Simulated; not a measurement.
# Free surface of ionic liquid ethylammonium methanesulfonate at 400 K: density of states

Free surface of ionic liquid ethylammonium methanesulfonate at 400 K. The cell, 95 atoms, is a snapshot of molecular dynamics with a classical force field. Computed with PBE (a plane-wave cutoff of 420 eV and the Γ point alone). The curves show what each element contributes.

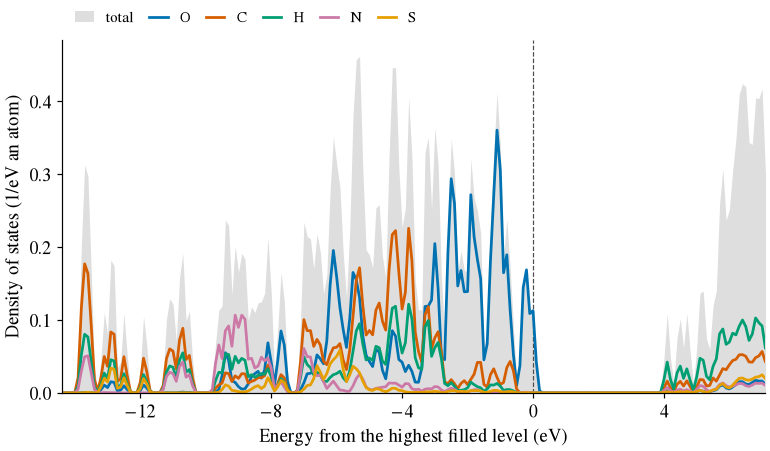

Filled and empty levels are 4.1 eV apart. Only the Γ point was run; other k-points may narrow this a little. The uppermost 1.5 eV of filled states are mostly O p (about 85 %). The coloured curves come from projections on atomic orbitals, which miss part of the empty states. PBE as a rule gives too small a gap. Another cell of the same composition would give somewhat different levels, above all at the edges of the gap, where single levels can stand apart from the rest.

Measured cost: 16 s on 4 threads of Intel Xeon Platinum 8275CL at 3.00GHz (Skylake/Cascade Lake), shared host (SCF and DOS, PBE+D4, H11C3SNO3, 95 atoms, k-mesh 1×1×1, cutoff 420 eV).
